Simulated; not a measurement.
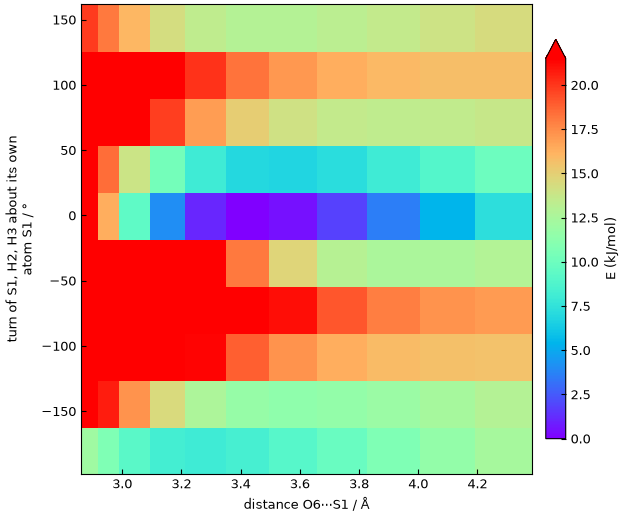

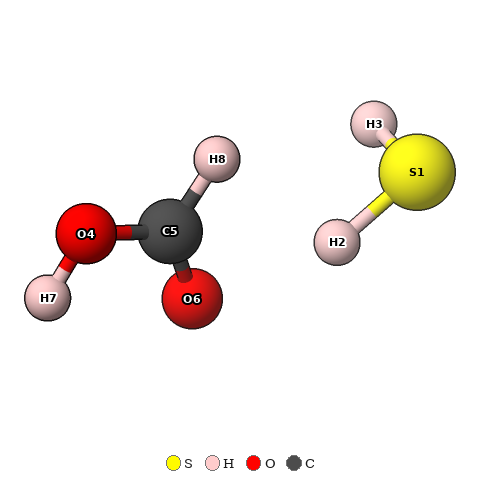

Energy landscape of the pair H₂S···CH₂O₂. 
- The turn is about an axis along (0.97, 0.12, 0.21) in the frame of the relaxed pair, normal to the line between the partners.
- The first coordinate is: distance O6···S1; the second: turn of S1, H2, H3 about its own atom S1.
- Grid: 11 × 10 points.
- Points are written as (first, second).
- Energies are in kJ/mol, from the lowest grid point.
- Energies and slopes of some neighbouring points disagree (a jump in structure or state, or too coarse a mesh).
- All numbers below come from RKS PBE0-D4/def2-SVPD.

The picture shows one coloured cell a grid point, one colour for all values above the top of the scale. The second picture is the structure at the lowest point.

### Summarise what can be read from the map.

The lowest grid point is at (3.420 Å, 0°). Some other grid points that lie below all their computed neighbours, which need not make them true minima: (3.278 Å, −180°) (8.1 kJ/mol higher). The highest grid point, (2.889 Å, −36°), lies 68.5 kJ/mol above the lowest.

The values on the grid:

```
second ↓, first →  2.889  2.945  3.036  3.149  3.278  3.420  3.574  3.739  3.914  4.097  4.289
              144   19.9   18.1   16.0   14.4   13.4   13.0   13.0   13.2   13.6   14.0   14.4
              108   34.0   30.8   26.6   22.9   20.2   18.3   17.1   16.3   15.9   15.7   15.7
               72   31.7   28.1   23.6   19.8   16.9   15.1   14.1   13.6   13.4   13.5   13.7
               36   22.1   18.4   13.9   10.3    8.0    7.0    6.8    7.2    8.0    8.9    9.9
                0   22.2   16.3    9.4    4.0    1.0    0.0    0.4    1.8    3.6    5.5    7.3
              −36   68.5   57.8   44.3   32.5   23.8   18.1   14.8   13.1   12.5   12.6   12.9
              −72   59.9   52.7   43.4   35.1   28.7   24.2   21.1   19.2   18.0   17.3   17.0
             −108   39.9   35.6   30.0   25.1   21.4   18.8   17.2   16.3   15.8   15.6   15.6
             −144   23.6   20.7   17.3   14.5   12.6   11.7   11.4   11.5   11.9   12.4   13.0
             −180   12.1   10.7    9.2    8.3    8.1    8.4    9.0    9.8   10.7   11.6   12.4
```

Each point was launched as `dft run input.yaml --threads 1 --pin off --max-ram 2560MiB --backend cpu --events-out ev --progress --plain --runs-dir out`. Time for the 110 points that were run: 9.4 min on 1 thread of Arm Neoverse V2 (shared host).
